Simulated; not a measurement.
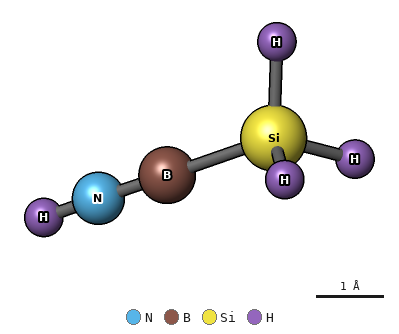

BSiNH4, before the relaxation. The picture is a ball-and-stick view, seen at a tilt.

The run prepares an end point of a later path (hydrogen shift) calculation, from a guessed geometry.

Computed with an electronic-structure code, RKS BHLYP/def2-SVP.

The input:
```yaml
crystal:
  periodic: [false, false, false]
  atoms:
    - { symbol: "N", position_ang: [-1.4713, -1.49214, 0.06727] }
    - { symbol: B, position_ang: [-0.59734, -0.61114, 0.02177] }
    - { symbol: Si, position_ang: [0.75469, 0.76586, -0.03354] }
    - { symbol: H, position_ang: [-2.16422, -2.19977, 0.09438] }
    - { symbol: H, position_ang: [0.68549, 1.59696, -1.24847] }
    - { symbol: H, position_ang: [0.66485, 1.70841, 1.09578] }
    - { symbol: H, position_ang: [2.12783, 0.23182, 0.0028] }
basis:
  gaussian: { orbitals: def2-SVP }
hamiltonian:
  xc: { name: BHLYP }
relax:
  f_tol: 0.02
  max_steps: 50
```

Command:
```bash
dft run input.yaml --threads 1 --pin off --max-ram 2048MiB --backend cpu --events-out ev --progress --plain --runs-dir out
```

### Predict the outcome.

The largest move after the best rigid fit is that of Si3, 0.054 Å. Largest moves by element: Si 0.054 Å, H 0.045 Å, N 0.007 Å, B 0.003 Å. Some distances before and after: B2–Si3 1.931 → 1.985 Å, N1–B2 1.242 → 1.234 Å, Si3–H5 1.474 → 1.481 Å. Among the angles between lasting bonds that change: H5–Si3–H6 105.6° → 109.1°, B2–Si3–H5 113.1° → 109.9°. After 3 geometry steps the energy has fallen by 0.059 eV. Largest force component: 1.2 eV/Å at the start, 0.016 eV/Å at the end. Cost: 7.3 s on 1 thread of Intel(R) Xeon(R) Platinum 8375C CPU @ 2.90GHz (Ice Lake) (shared host), peak memory 0.14 GiB.

History of the run:

```csv
step,"E − E(0), eV","largest force component, eV/Å"
0,0.0000,1.1703
1,-0.0544,0.2381
2,-0.0594,0.0292
3,-0.0595,0.0162
```

The structure at the end:

```xyz
7

N    -1.4660   -1.4875    0.0664
B    -0.5991   -0.6105    0.0243
Si    0.7920    0.8046   -0.0349
H    -2.1590   -2.1958    0.0927
H     0.6562    1.5921   -1.2818
H     0.6374    1.7082    1.1282
H     2.1384    0.1890    0.0051
```

After the run, drawn alike:

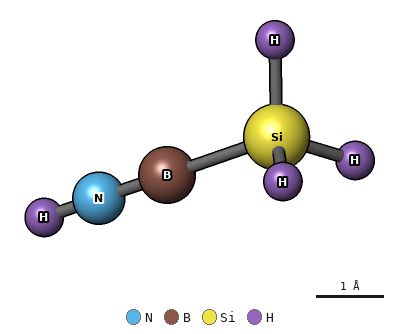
